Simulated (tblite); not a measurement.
## Frequency calculation, with input and output: C₁₀H₆F₃N₃

C₁₀H₆F₃N₃, SMILES CN(C)c1c(C#N)c(F)c(F)c(F)c1C#N, computed with GFN2-xTB harmonic vibrations, gas phase (tblite 0.8.0).

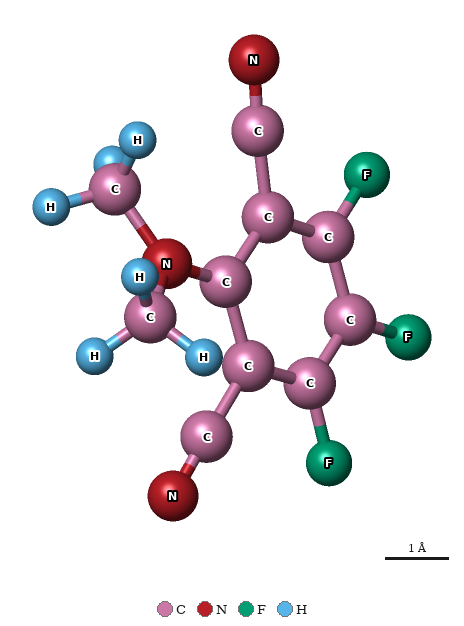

Fig. 1: The structure as given in the input (ball-and-stick view, seen at a tilt).

**Input file**
```
{"job": {"kind": "ir", "xc": "GFN2-xTB", "basis": "xTB"}, "charge": 0, "multiplicity": 1}
C     -1.725812     1.597177    -0.451170
N     -1.232481     0.259109    -0.228008
C     -2.252764    -0.760878    -0.281621
C      0.067658    -0.013601     0.012408
C      0.648616    -1.257935    -0.358937
C     -0.041638    -2.240475    -1.105881
N     -0.534430    -3.051459    -1.749144
C      1.992841    -1.525553    -0.095782
F      2.508087    -2.699016    -0.465963
C      2.815407    -0.591495     0.519344
F      4.104485    -0.861557     0.757444
C      2.266262     0.631434     0.880001
F      3.037027     1.536181     1.485626
C      0.922415     0.928617     0.648993
C      0.459982     2.153954     1.182373
N      0.134412     3.136790     1.674502
H     -2.468727     1.553768    -1.249480
H     -0.922576     2.257217    -0.770031
H     -2.196067     2.015624     0.441903
H     -2.513881    -1.026961    -1.308864
H     -3.143269    -0.372950     0.216322
H     -1.931793    -1.656361     0.245455
```

The first line tells a small driver script what to run in tblite; the rest is the geometry in Å.

Launched with:
```bash
OMP_NUM_THREADS=1 python <driver script> task.json out
```

**The program's output**
```
mode    cm-1     km/mol
  1      43.2      6.63
  2      74.9      4.98
  3      79.4      2.55
  4     120.3      5.50
  5     143.3      0.12
  6     152.1      3.53
  7     164.3      2.95
  8     178.8      6.88
  9     228.2      0.23
 10     229.0     12.07
 11     243.9      1.09
 12     266.5      3.08
 13     269.5      0.55
 14     283.3      8.60
 15     325.2      0.16
 16     337.8      0.30
 17     370.7      1.59
 18     381.2      2.46
 19     440.8      0.71
 20     456.3      0.34
 21     479.9      1.42
 22     494.1      0.01
 23     497.3     16.47
 24     528.4     15.51
 25     558.9      2.57
 26     583.6      0.10
 27     611.4      1.02
 28     659.6     18.27
 29     738.7      9.90
 30     866.9     62.09
 31     920.6     16.58
 32     997.8     85.25
 33    1058.0      1.21
 34    1088.7      0.29
 35    1100.5    190.64
 36    1102.4      1.84
 37    1112.0      8.04
 38    1211.3      7.50
 39    1247.9     15.12
 40    1300.1      3.37
 41    1308.9     44.33
 42    1418.1      4.83
 43    1418.6      0.43
 44    1423.2      3.19
 45    1432.4    387.43
 46    1460.2     72.65
 47    1468.0     19.36
 48    1475.7      0.31
 49    1483.5     13.01
 50    1513.9    291.44
 51    1520.0    312.65
 52    1573.5    144.45
 53    2362.1    426.15
 54    2365.5     19.56
 55    2969.3     19.39
 56    2971.2      9.59
 57    2994.4      4.87
 58    2998.9     35.14
 59    3044.2      6.23
 60    3045.5     18.80
```

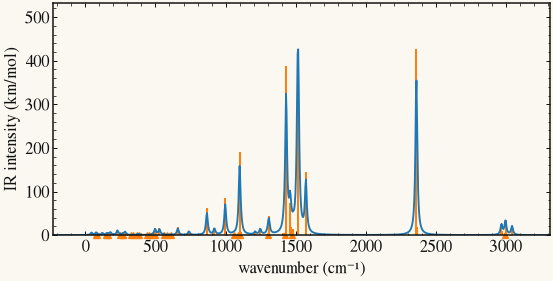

Fig. 2: Harmonic infrared spectrum, unscaled: sticks (degenerate modes added up, dark ones marked on the axis) with a Lorentzian envelope of 16 cm⁻¹ full width, scaled to the tallest stick. 60 modes from 43 to 3046 cm⁻¹, none imaginary. The strongest line is at 2362 cm⁻¹ (426 km/mol).

**Key numbers**

| quantity | value |
| --- | --- |
| outcome | converged |
| total energy | −1288.3864 eV |
| zero-point energy | 88.9100 kcal/mol |
| hardware | 1 CPU thread, shared host |
| wall time | 1.4 s |
| peak memory | 0.18 GiB |

Hardware used: one thread of Arm Neoverse V1. The machine was shared with other jobs.
